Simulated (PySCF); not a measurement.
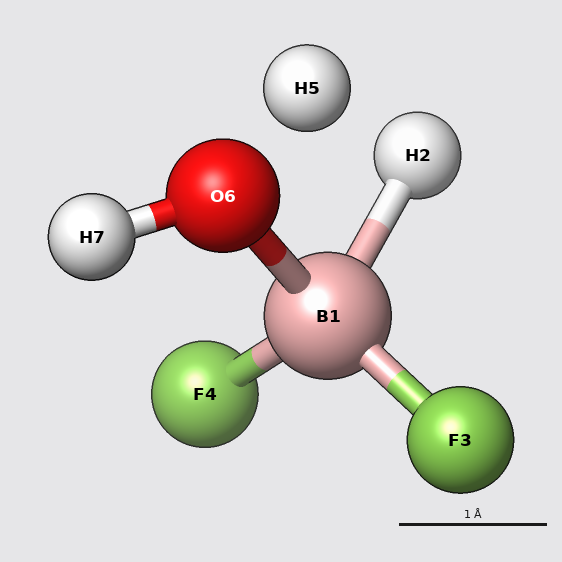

(Drawn from a calculation with PySCF.)

Geometry: start.

Estimate the angles H2–B1–F3, H2–B1–F4, H2–B1–O6, F3–B1–F4, F3–B1–O6, F4–B1–O6, B1–O6–H7.

```json
{"angle": "H2–B1–F3", "degrees": "111.2"}
{"angle": "H2–B1–F4", "degrees": "106.9"}
{"angle": "H2–B1–O6", "degrees": "94.9"}
{"angle": "F3–B1–F4", "degrees": "114.8"}
{"angle": "F3–B1–O6", "degrees": "114.3"}
{"angle": "F4–B1–O6", "degrees": "112.7"}
{"angle": "B1–O6–H7", "degrees": "115.8"}
```

Time and hardware: the PBE0-D4/def2-SVP run behind this (7 atoms in its input) took 37 s (wall time) on 4 threads of Arm Neoverse V1. The host was shared, so the time is rough.
